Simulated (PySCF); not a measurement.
# C3H10OSi2: NMR shielding calculation

C3H10OSi2, computed with GIAO PBE0/def2-SVP NMR shielding, non-relativistic, gas phase (PySCF 2.14.0).

The geometry comes from this level: GFN2-xTB. It belongs to a series of runs on one base structure; here: PBE0/def2-SVP; level_shift 0.3. Figures and captions count atoms from 1; the log counts them from 0 in places.

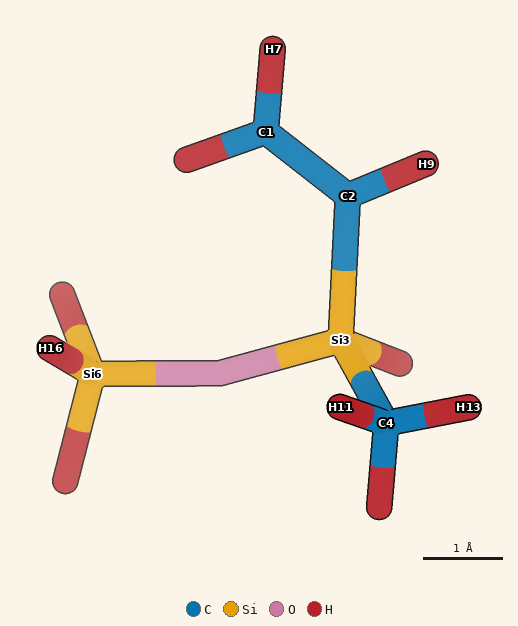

Figure 1. The structure (stick view, seen at a tilt; atoms are numbered from 1 in the order of the input). Bond lengths as drawn: C–C 1.32 Å, C–H 1.08 to 1.09 Å, C–Si 1.89 to 1.90 Å, H–Si 1.46 to 1.47 Å and O–Si 1.62 to 1.63 Å.

Input:
```
{"job": {"kind": "nmr", "xc": "PBE0", "basis": "def2-SVP", "pop": true, "scf": {"level_shift": 0.3}}, "charge": 0, "multiplicity": 1}
C      1.894027     1.269177    -0.388068
C      1.799173    -0.002402    -0.033217
Si     0.208168    -1.015382    -0.061763
C     -0.259368    -1.545107     1.700930
O     -1.009798    -0.130939    -0.674616
Si    -1.923716     1.113383    -1.151207
H      2.822370     1.820528    -0.356734
H      1.029811     1.817514    -0.729872
H      2.696155    -0.509706     0.302497
H      0.320492    -2.154664    -0.979449
H     -0.371632    -0.686393     2.357859
H     -1.198383    -2.090523     1.708780
H      0.500764    -2.190900     2.129243
H     -3.262754     0.556337    -1.326701
H     -1.361462     1.620998    -2.403447
H     -1.891445     2.137023    -0.105645
```

The first line tells a small driver script what to run in PySCF; the rest is the geometry in Å.

Machine: 1 CPU thread, shared host.

Launched with:
```bash
OMP_NUM_THREADS=1 python <driver script> task.json out
```

Log:
```
final grid: 122408 points
cycle   1  E = -773.6806460397  dE =  3.973e-01  |g| = 7.255e-01  |ddm| = 3.758e+00
cycle   2  E = -773.7192415294  dE = -3.860e-02  |g| = 6.576e-01  |ddm| = 1.018e+00
cycle   3  E = -773.7925651955  dE = -7.332e-02  |g| = 1.297e-01  |ddm| = 3.213e-01
cycle   4  E = -773.7962395830  dE = -3.674e-03  |g| = 2.683e-02  |ddm| = 1.116e-01
cycle   5  E = -773.7964507692  dE = -2.112e-04  |g| = 5.580e-03  |ddm| = 3.931e-02
cycle   6  E = -773.7964642584  dE = -1.349e-05  |g| = 2.423e-03  |ddm| = 1.311e-02
cycle   7  E = -773.7964664323  dE = -2.174e-06  |g| = 7.785e-04  |ddm| = 4.532e-03
cycle   8  E = -773.7964667388  dE = -3.065e-07  |g| = 2.363e-04  |ddm| = 1.760e-03
cycle   9  E = -773.7964667817  dE = -4.289e-08  |g| = 1.029e-04  |ddm| = 7.382e-04
cycle  10  E = -773.7964667892  dE = -7.459e-09  |g| = 4.027e-05  |ddm| = 2.919e-04
cycle  11  E = -773.7964667905  dE = -1.278e-09  |g| = 1.589e-05  |ddm| = 1.174e-04
cycle  12  E = -773.7964667907  dE = -2.165e-10  |g| = 6.353e-06  |ddm| = 4.880e-05
level shift removed, Fock matrix diagonalised once more
converged SCF energy = -773.7964667907

GIAO shielding tensors (ppm)
atom      isotropic    diamagn.    paramagn.     s11        s22        s33       span
  0 C       65.036     254.405    -189.369    -52.132     63.376    183.863    235.995
  1 C       60.603     258.932    -198.329    -48.833     50.005    180.637    229.471
  2 Si     429.549     884.217    -454.669    392.069    432.025    464.553     72.484
  3 C      195.021     249.774     -54.754    186.328    197.064    201.670     15.341
  4 O      327.520     395.422     -67.901    257.324    357.817    367.420    110.096
  5 Si     456.352     881.322    -424.970    422.739    428.927    517.391     94.652
  6 H       25.464      29.524      -4.060     22.713     25.045     28.634      5.921
  7 H       25.748      35.820     -10.072     23.055     24.487     29.702      6.647
  8 H       25.612      30.887      -5.275     23.256     25.602     27.978      4.722
  9 H       26.425      30.649      -4.224     22.930     24.820     31.526      8.596
 10 H       31.583      32.313      -0.730     28.078     29.541     37.129      9.051
 11 H       31.469      30.346       1.122     27.445     28.989     37.973     10.529
 12 H       31.960      30.001       1.959     27.849     28.979     39.052     11.202
 13 H       26.572      29.559      -2.987     22.788     24.993     31.936      9.148
 14 H       26.476      30.496      -4.020     23.063     24.871     31.493      8.431
 15 H       26.488      31.576      -5.088     23.223     24.995     31.245      8.022
```

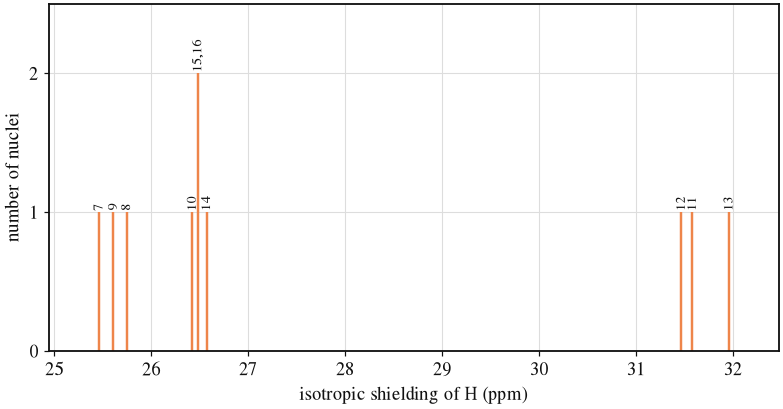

Figure 2. Isotropic shieldings of the hydrogen nuclei in this fixed geometry, labelled by atom number; shielding grows to the right, so chemical shift grows to the left. The least shielded is H7 (25.5 ppm), the most shielded H13 (32.0 ppm).

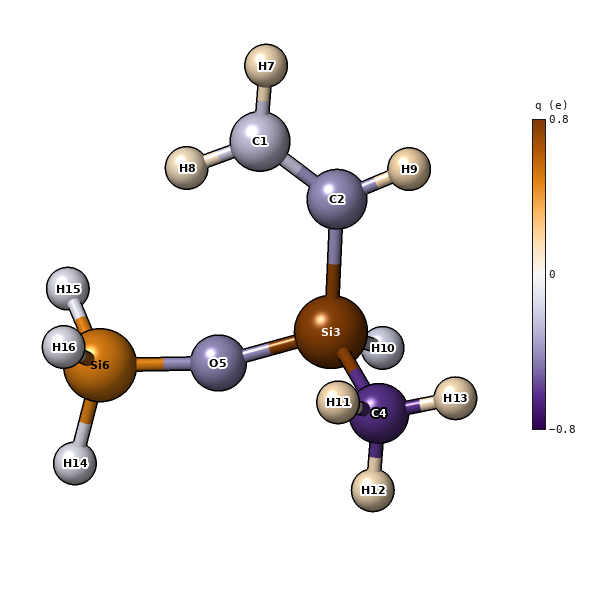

Figure 3. ESP-fitted charges, as the colour of each atom (ball-and-stick view, seen at a tilt; atoms are numbered from 1 in the order of the input). By element: C −0.61 to −0.23, Si +0.49 to +0.76, O −0.40 and H −0.17 to +0.17 e.

Key numbers:

| quantity | value |
| --- | --- |
| outcome | converged |
| total energy | −773.796467 hartree |
| HOMO | −7.77 eV |
| LUMO | −0.12 eV |
| dipole moment | 0.81 D |
| isotropic shielding, C | 60.6 to 195.0 ppm |
| isotropic shielding, Si | 429.5 to 456.4 ppm |
| isotropic shielding, O | 327.5 ppm |
| isotropic shielding, H | 25.5 to 32.0 ppm |
| wall time | 17 s |
| peak memory | 0.67 GiB |

Remarks:

Settings chosen away from the usual ones: PBE0/def2-SVP; level_shift 0.3.

Hardware used: one thread of Arm Neoverse V1. The machine was shared with other jobs.
